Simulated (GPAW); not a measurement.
# Work function of RhCl3 monolayer at several levels, part 2 of 2

Aim: the work function of both faces of RhCl3 monolayer, and its spread over functionals and bases. Where a layer proves gapped, the work function hangs on where the smearing puts the Fermi level, and the band edges take its place.

GPAW 26.7.0; GPAW, PAW setups; layer in a repeated cell with vacuum, relaxation of atoms and in-plane cell (the session's first sound run).

So far, upper work function (eV): step 3 (plane waves, PBE) 5.80; step 4 (LDA) 6.01; step 5 (revPBE) 5.71; step 6 (GPAW, PAW setups) 6.05.

### Step 7. Self-consistent run: xc = "vdW-DF2"

Level of this step: GPAW, PAW setups; slab in vacuum (GPAW).

The same geometry under vdW-DF2, to see how far the functional moves the levels against the vacuum (the van der Waals functionals take revPBE setups).

File run.py:

```python
import json
import numpy as np
from ase import Atoms
from gpaw import GPAW, PW

slab = Atoms(
    ['Cl', 'Cl', 'Cl', 'Rh', 'Rh', 'Cl', 'Cl', 'Cl'],
    positions=[
        [3.93010, 0.00000, 8.00000],
        [-1.96505, 3.40356, 8.00000],
        [1.07619, 1.86401, 8.00000],
        [0.00000, 3.51172, 9.31714],
        [3.04124, 1.75586, 9.31714],
        [2.15238, 0.00000, 10.63428],
        [-1.07619, 1.86401, 10.63428],
        [1.96505, 3.40356, 10.63428]],
    cell=[[6.08247, 0.0, 0.0], [-3.04124, 5.26757, 0.0], [0.0, 0.0, 18.6343]],
    pbc=[True, True, False])

slab.calc = GPAW(mode=PW(400), xc='vdW-DF2', kpts={'size': (6, 6, 1), 'gamma': True},
                 occupations={'name': 'fermi-dirac', 'width': 0.05}, nbands='160%',
                 convergence={'density': 1e-05}, maxiter=200,
                 poissonsolver={'dipolelayer': 'xy'},
                 symmetry={'tolerance': 1e-3}, txt='slab.txt')
result = {}
energy = slab.get_potential_energy()
fermi = slab.calc.get_fermi_level()
v = slab.calc.get_electrostatic_potential().mean((0, 1)) - fermi
n = slab.calc.get_pseudo_density().mean((0, 1))
L = slab.cell[2, 2]
z = np.arange(len(v)) * L / len(v)
low, high = slab.positions[:, 2].min(), slab.positions[:, 2].max()
below, above = np.interp([low - 5.8, high + 5.8], z, v)
slopes = [np.interp(x, z, np.gradient(v, z)) for x in (low - 5.8, high + 5.8)]
eps = np.array([[slab.calc.get_eigenvalues(k, s) for k in range(len(slab.calc.get_ibz_k_points()))]
                for s in range(slab.calc.get_number_of_spins())]) - fermi
top, bottom = eps[eps < 0].max(), eps[eps > 0].min()
dipole = slab.get_dipole_moment()[2]
print(f'energy {energy:.4f} eV, Fermi level {fermi:.4f} eV, dipole {dipole:.5f} e A')
print(f'potential 5.8 A off the faces, from the Fermi level: lower {below:.4f} eV, upper {above:.4f} eV')
print(f'slope of the potential there: lower {slopes[0]:.5f}, upper {slopes[1]:.5f} eV/A')
print(f'nearest levels on the mesh: {top:.4f} and {bottom:.4f} eV')
print('magnetic moment', round(slab.get_magnetic_moment(), 3))
result.update(energy=energy, fermi=fermi, dipole=dipole, below=below, above=above, slopes=slopes, edges=[top, bottom],
              z=z.tolist(), v=v.tolist(), n=n.tolist(), positions=slab.positions.tolist(),
              forces=slab.get_forces(apply_constraint=False).tolist(), moments=slab.get_magnetic_moments().tolist())
json.dump(result, open('result.json', 'w'))
```

Launch:

```console
OMP_NUM_THREADS=1 OPENBLAS_NUM_THREADS=1 python run.py
```

The log of the run:

```text
energy -383.7203 eV, Fermi level -3.3352 eV, dipole -0.00052 e A
potential 5.8 A off the faces, from the Fermi level: lower 6.2500 eV, upper 6.2532 eV
slope of the potential there: lower -0.00003, upper 0.00003 eV/A
nearest levels on the mesh: -0.8282 and 0.8764 eV
magnetic moment 0.0
```

It took 3.1 min on 1 thread of Intel Xeon Platinum 8259CL at 2.50GHz (Skylake/Cascade Lake), shared host; peak memory 0.77 GiB.

This step gave:

```yaml
levels_nearest_the_fermi_level_on_the_mesh: -0.8282, 0.8764 eV from the Fermi level
upper_work_function: 6.253 eV
lower_work_function: 6.250 eV
upper_ionisation_energy: 7.081 eV
```

The highest filled level lies 0.828 eV under the Fermi level, so the ionisation energy from the upper face is 6.253 + 0.828 = 7.081 eV, against 6.583 eV in the base run.

### Step 8. Self-consistent run: xc = "RPBE"

The same geometry under RPBE, to see how far the functional moves the levels against the vacuum.

Changes to run.py since step 7:

```diff
@@ -19,3 +19,3 @@
 
-slab.calc = GPAW(mode=PW(400), xc='vdW-DF2', kpts={'size': (6, 6, 1), 'gamma': True},
+slab.calc = GPAW(mode=PW(400), xc='RPBE', kpts={'size': (6, 6, 1), 'gamma': True},
                  occupations={'name': 'fermi-dirac', 'width': 0.05}, nbands='160%',
```

The log of the run:

```text
energy -27.5985 eV, Fermi level -2.8744 eV, dipole -0.00052 e A
potential 5.8 A off the faces, from the Fermi level: lower 5.7157 eV, upper 5.7190 eV
slope of the potential there: lower -0.00001, upper 0.00001 eV/A
nearest levels on the mesh: -0.7988 and 0.8529 eV
magnetic moment 0.0
```

It took 2.4 min on 1 thread; peak memory 0.37 GiB.

Numbers from this step:

* levels nearest the Fermi level on the mesh: -0.7988, 0.8529 eV from the Fermi level
* upper work function: 5.719 eV
* lower work function: 5.716 eV
* upper ionisation energy: 6.518 eV

The highest filled level lies 0.799 eV under the Fermi level, so the ionisation energy from the upper face is 5.719 + 0.799 = 6.518 eV, against 6.583 eV in the base run.

### Step 9. Real-space grid: mode = "fd"

A real-space grid is a second complete basis, so it checks the plane-wave result.

Changes to run.py since step 8:

```diff
@@ -3,3 +3,3 @@
 from ase import Atoms
-from gpaw import GPAW, PW
+from gpaw import GPAW
 
@@ -19,3 +19,3 @@
 
-slab.calc = GPAW(mode=PW(400), xc='RPBE', kpts={'size': (6, 6, 1), 'gamma': True},
+slab.calc = GPAW(mode='fd', h=0.18, xc='PBE', kpts={'size': (6, 6, 1), 'gamma': True},
                  occupations={'name': 'fermi-dirac', 'width': 0.05}, nbands='160%',
```

The log of the run:

```text
energy -30.2595 eV, Fermi level -5.7978 eV, dipole -0.00059 e A
potential 5.8 A off the faces, from the Fermi level: lower 5.7962 eV, upper 5.7994 eV
slope of the potential there: lower -0.00000, upper 0.00000 eV/A
nearest levels on the mesh: -0.7843 and 0.8377 eV
magnetic moment 0.0
```

Elapsed: 10 min, on 1 thread; peak memory 1.2 GiB.

Numbers from this step:

```yaml
dipole_along_the_normal: -5.88e-4 e·Å
levels_nearest_the_fermi_level_on_the_mesh: -0.7843, 0.8377 eV from the Fermi level
upper_work_function: 5.799 eV
lower_work_function: 5.796 eV
upper_ionisation_energy: 6.584 eV
```

The electrostatic potential energy of an electron (without an applied field's), less the Fermi level, planar mean by z:

| z (Å) | electrostatic potential energy of an electron (without an applied field's), less the Fermi level, planar mean (eV) |
| --- | --- |
| 0 | 5.80 |
| 2 | 5.80 |
| 4 | 5.80 |
| 6 | 5.75 |
| 8 | -14.2 |
| 10 | -3.51 |
| 12 | 5.38 |
| 14 | 5.80 |
| 16 | 5.80 |
| 18 | 5.80 |

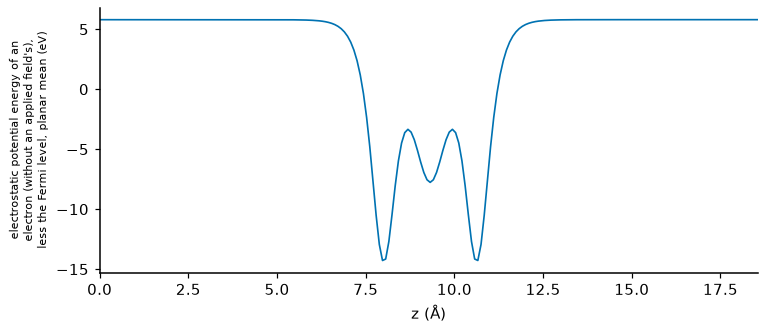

Electrostatic potential energy of an electron (without an applied field's), less the Fermi level, planar mean, plotted against z.

The highest filled level lies 0.784 eV under the Fermi level, so the ionisation energy from the upper face is 5.799 + 0.784 = 6.584 eV, against 6.583 eV in the base run.

### Step 10. Atomic orbitals: mode = "lcao"

Atom-centred orbitals end a few angstrom from the surface, which tests how much the density's tail matters.

Changes to run.py since step 9:

```diff
@@ -19,4 +19,4 @@
 
-slab.calc = GPAW(mode='fd', h=0.18, xc='PBE', kpts={'size': (6, 6, 1), 'gamma': True},
-                 occupations={'name': 'fermi-dirac', 'width': 0.05}, nbands='160%',
+slab.calc = GPAW(mode='lcao', basis='dzp', h=0.18, xc='PBE', kpts={'size': (6, 6, 1), 'gamma': True},
+                 occupations={'name': 'fermi-dirac', 'width': 0.05}, nbands='120%',
                  convergence={'density': 1e-05}, maxiter=200,
```

The log of the run:

```text
energy -27.6902 eV, Fermi level -5.6701 eV, dipole -0.00059 e A
potential 5.8 A off the faces, from the Fermi level: lower 5.6685 eV, upper 5.6717 eV
slope of the potential there: lower 0.00000, upper 0.00000 eV/A
nearest levels on the mesh: -0.7830 and 0.8291 eV
magnetic moment 0.0
```

The job ended after 86 s (1 thread; peak memory 0.43 GiB).

Numbers from this step:

| Item | Value |
| --- | --- |
| levels nearest the Fermi level on the mesh | -0.7830, 0.8291 eV from the Fermi level |
| upper work function | 5.672 eV |
| lower work function | 5.668 eV |
| upper ionisation energy | 6.455 eV |

The highest filled level lies 0.783 eV under the Fermi level, so the ionisation energy from the upper face is 5.672 + 0.783 = 6.455 eV, against 6.583 eV in the base run.

### Step 11. Cost and result by level

Times are for 1 thread of Intel Xeon Platinum 8259CL at 2.50GHz (Skylake/Cascade Lake), shared host. The series side by side:

| no. | run | upper ionisation energy (eV) | time | memory (GiB) |
| --- | --- | --- | --- | --- |
| 1 | pw | 6.583 | 2.4 min | 0.37 |
| 2 | LDA | 6.745 | 2.7 min | 0.36 |
| 3 | revPBE | 6.504 | 2.8 min | 0.37 |
| 4 | optPBE vdW | 6.848 | 3.7 min | 0.76 |
| 5 | vdW DF2 | 7.081 | 3.1 min | 0.77 |
| 6 | RPBE | 6.518 | 2.4 min | 0.37 |
| 7 | fd | 6.584 | 10 min | 1.2 |
| 8 | lcao | 6.455 | 86 s | 0.43 |

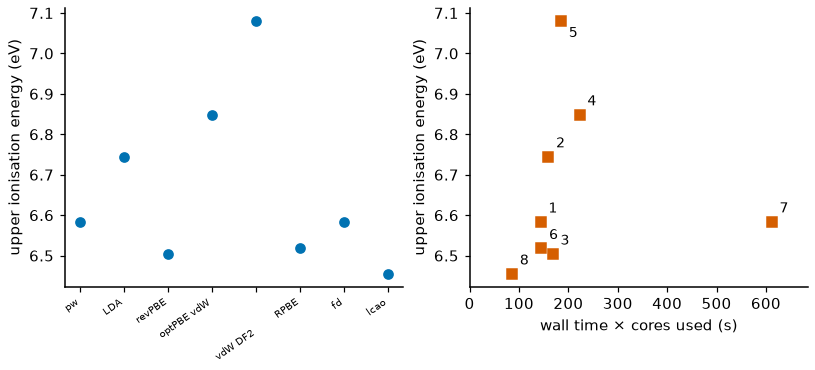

The series as plots; the last panel sets the first result against cost, with the runs numbered as in the table.

### Step 12. Side by side

Results and costs are gathered.

This step: comparison of work functions, dipole and cost (GPAW 26.7.0).

Ladder, by row:

```csv
step,code,"work function, upper (eV)","work function, lower (eV)",dipole (e Å),wall time (s),peak memory (GiB),threads
pw,GPAW,5.799,5.795,-5.19e-4,144.2,0.37,1
LDA,GPAW,6.011,6.007,-5.17e-4,159.6,0.36,1
revPBE,GPAW,5.708,5.705,-5.19e-4,168.5,0.37,1
optPBE-vdW,GPAW,6.052,6.048,-5.19e-4,223.1,0.76,1
vdW-DF2,GPAW,6.253,6.25,-5.19e-4,185.4,0.77,1
RPBE,GPAW,5.719,5.716,-5.19e-4,145.5,0.37,1
fd,GPAW,5.799,5.796,-5.88e-4,612,1.21,1
lcao,GPAW,5.672,5.668,-5.88e-4,86.32,0.43,1
```

### Step 13. Results

| Property | Result |
| --- | --- |
| work function, both faces (Fermi level placed in the gap by the smearing) | 5.80 eV |
| ionisation energy from the upper face (highest filled level on the mesh) | 6.58 eV |
| electron affinity from the upper face (lowest empty Kohn-Sham level on the mesh) | 4.96 eV |
| dipole along the normal | -5.2e-4 e Å |

In words: With plane waves and PBE the ionisation energy from the upper face is 6.58 eV and the Kohn-Sham electron affinity 4.96 eV. The levels nearest the Fermi level on the mesh lie 1.62 eV apart, so the slab is gapped there: the smearing puts the Fermi level inside the gap, and from either face the ionisation energy is the work function plus 0.78 eV. Both are Kohn-Sham levels on the mesh, and semilocal gaps are too small, so the affinity tends to come out too large and the ionisation energy too small. Work functions of a gapped slab move with the place of the Fermi level in the gap; over the runs without a planted fault the highest filled level on the mesh lies 6.45 (lcao) to 7.08 eV (vdW-DF2) under the upper vacuum level. The small printed dipole stands for a step of 2.9 meV from the lower to the upper face, and the probes find 3.2 meV; values this small are near the numerical noise of both. The layer's cell and atoms come from the relaxation; spin-orbit coupling and temperature are left out.

[Logs are printed without paths, hosts, clocks, repeated set-up lines and the standing remarks that a program may print on its own settings, such as how far it seeks lower states.]

[Hosts, paths, dates, database ids (printed as entryN), source tags and the programs' standing remarks are cut or masked in the printed files.]
